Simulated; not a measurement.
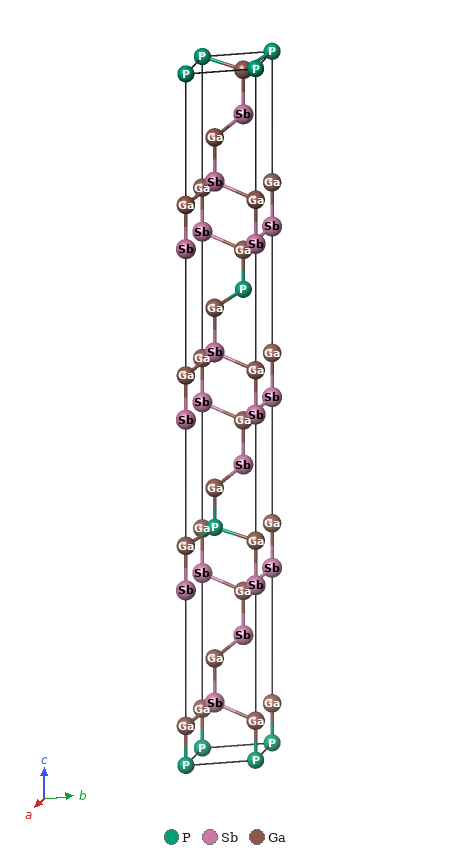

The figure gives a ball-and-stick picture of the atoms, viewed slightly off an axis. The frame is the conventional unit cell; atoms at its boundary are shown with their periodic copies.

Ga4Sb3P, space group R3m (No. 160), a = 4.226 Å, b = 4.226 Å, c = 41.348 Å, α = 90.00°, β = 90.00°, γ = 120.00°. The structure comes from a structure type filled with these elements by a generator (whether the compound takes this form wasn't checked). Earlier steps of the study, as a rule a relaxation of our own, may have changed the cell and positions, so they can lie some per cent off the listed ones. A calculation with the program used it as input.

This one geometry was computed with an electronic-structure code (DFT, plane waves, PAW) at three levels of theory: PBE, PBE with spin-orbit coupling and r2SCAN. It was relaxed beforehand with r2SCAN.

Which level gives the highest pressure at this volume, and what does that say about its equilibrium volume?

Answer. Highest: PBE (2.0 GPa) and PBE with spin-orbit coupling (2.0 GPa), which points to the largest equilibrium volume. Lowest, with the smallest volume: r2SCAN (0.0 GPa). Levels within 0.5 GPa of each other can't be told apart.

How does the band gap change with the level of theory?

Answer. PBE: a metal; r2SCAN: a metal; PBE with spin-orbit coupling: a gap of 0.09 eV, indirect.

Collect the results in a table.

Answer.
| level | cutoff (eV) | k-mesh of the run's cell | gap (eV) | pressure (GPa) |
| --- | --- | --- | --- | --- |
| PBE | 420 | 8×8×8 | metal | 2.0 |
| PBE with spin-orbit coupling | 420 | 8×8×8 | 0.09 | 2.0 |
| r2SCAN | 500 | 8×8×8 | metal | 0.0 |

Gaps are taken on the k-mesh, the band path or extra points of each run.

Timing: 3 timed runs behind this (inputs of 8 atoms) took 38 s to 3.4 min of wall time each, on 4 threads of Arm Neoverse V2. Of these: PBE band structure, 38 s; r2SCAN single point, 48 s. Launch command: `dft run input.yaml --threads 4 --pin off --max-ram 6451MiB --backend cpu --events-out ev --progress --plain --runs-dir out`. Each time covers all that its run computed. The hosts were shared, so the times are rough. The program was a development build.
